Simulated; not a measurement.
System: MoIO, space group P4/nmm, 6 atoms in the cell, a structure borrowed from another compound.

```yaml
crystal:
  lattice:
    - [3.95237, 0.00000, 0.00000]
    - [0.00000, 3.95237, 0.00000]
    - [0.00000, 0.00000, 8.96917]
  atoms:
    - { symbol: O, position: [0.00000, 0.00000, 0.00000] }
    - { symbol: O, position: [0.50000, 0.50000, 0.00000] }
    - { symbol: Mo, position: [0.00000, 0.50000, 0.13110] }
    - { symbol: Mo, position: [0.50000, 0.00000, 0.86890] }
    - { symbol: I, position: [0.00000, 0.50000, 0.66990] }
    - { symbol: I, position: [0.50000, 0.00000, 0.33010] }
```

Level of theory: DFT with r2SCAN, PAW plane waves, no spin polarisation, 7×7×3 k mesh, 500 eV cutoff, cold smearing of 0.016 eV.

Predict the main features of the band structure and density of states. The path is Γ–X–M–Γ–Z–R–A–Z.

A metal: 3 bands cross the Fermi level along this path. The last band that the electron count would fill rises to 0.44 eV above the Fermi level at M, leaving holes there, and the next band dips to 0.22 eV below it at Γ, holding electrons: an overlap of 0.66 eV. The density of states at the Fermi level is about 7.7 per eV and cell (mean within 0.25 eV), or 1.3 per atom. By projected weight, the states within 0.3 eV of the Fermi level are Mo 4d (80 %) and I 5p (15 %).

The structure was built from a prototype or by substitution, so it need not be a known phase. The atoms aren't at rest in this cell (largest force 2.7 eV/Å), so the relaxed material can differ. The cell is at −18 GPa in this functional. The run has no spin polarisation, and a density of states this high at the Fermi level may favour a magnetic state.

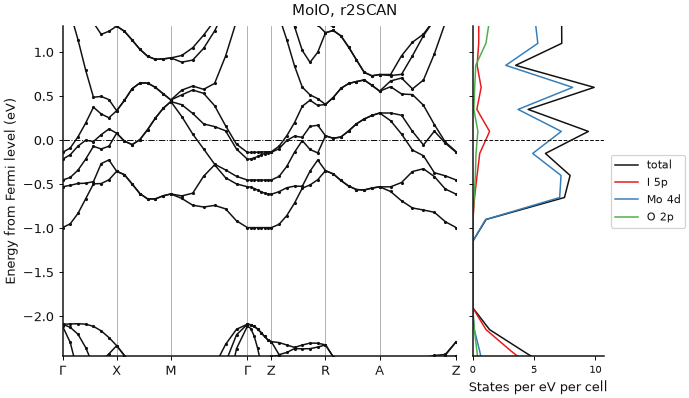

Band structure and density of states. Energies are counted from the Fermi level. The path runs straight from each named point to the next. The partial curves are projected on Löwdin-orthogonalised atomic shells.

Time and hardware: the run behind this (6 atoms in its input) took 66 s (wall time) on one thread (processor not recorded). The program was a development build.
